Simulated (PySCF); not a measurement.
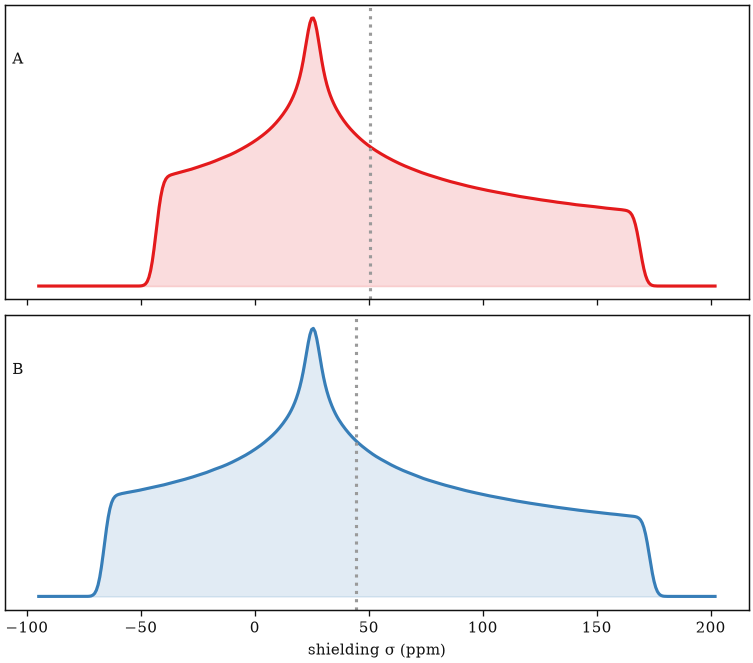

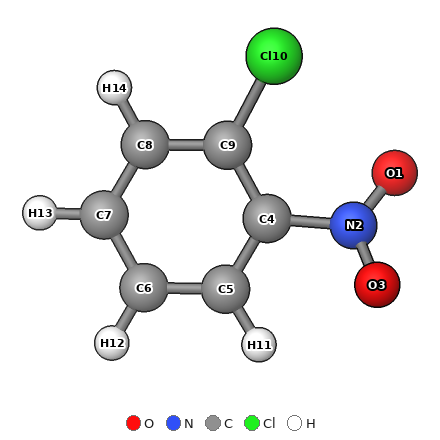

Static powder patterns (¹³C) from GIAO shielding tensors of C₆H₄ClNO₂, SMILES O=[N+]([O-])c1ccccc1Cl, PBE0/pcSseg-1 (IEF-PCM benzene), PySCF 2.14.0, at a PBE0-D3(BJ)/def2-SVP geometry (no frequency check); absolute shielding, one fixed geometry of the isolated molecule without any motion, no dipolar terms. The dotted line is the isotropic value; skew is 3(σiso − σ22)/span.

> The panels belong to C5 and C7. Which is which?

panel A: C5, σ11, σ22, σ33 = −43, 25, 169 ppm, isotropic 50, span 212 ppm, skew 0.35; panel B: C7, σ11, σ22, σ33 = −66, 25, 173 ppm, isotropic 44, span 239 ppm, skew 0.23.

Caveats: one conformer of a flexible molecule.

The PBE0/pcSseg-1 NMR shielding run behind this (14 atoms in its input) needed 17 s of wall time on one thread of AMD EPYC 9R45, with a peak memory of 1.3 GiB. The host was shared, so the time is rough.
